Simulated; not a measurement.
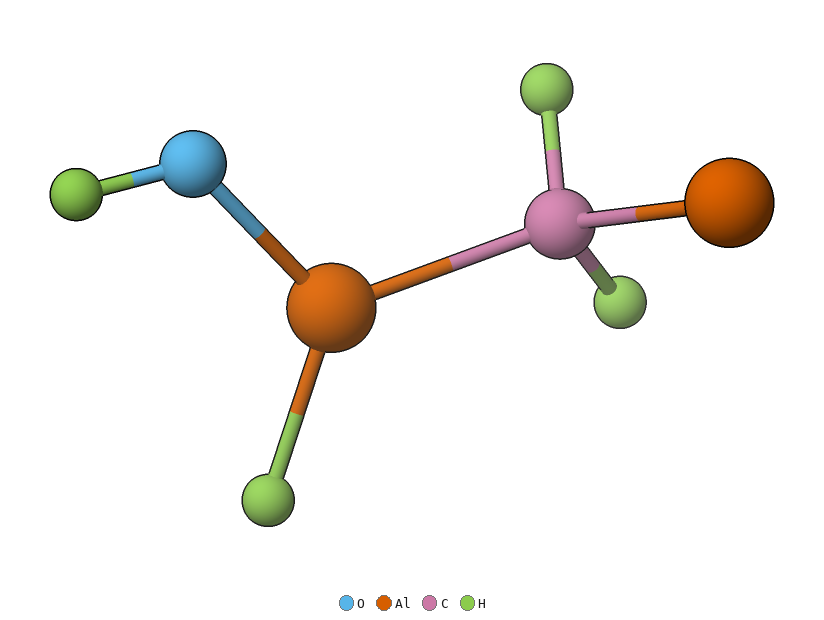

(Drawn from a calculation with the program.)

Rendered structure (ball-and-stick style).

What does the picture show?

The molecule is CH₄Al₂O. The point group is C1. Coordination: 1 O bent; 1 Al trigonal planar; 1 C tetrahedral.

Cost: the run behind this (8 atoms in its input) needed 28 s of wall time on 2 threads of Arm Neoverse V2. The host was shared with other jobs. The program was a development build.
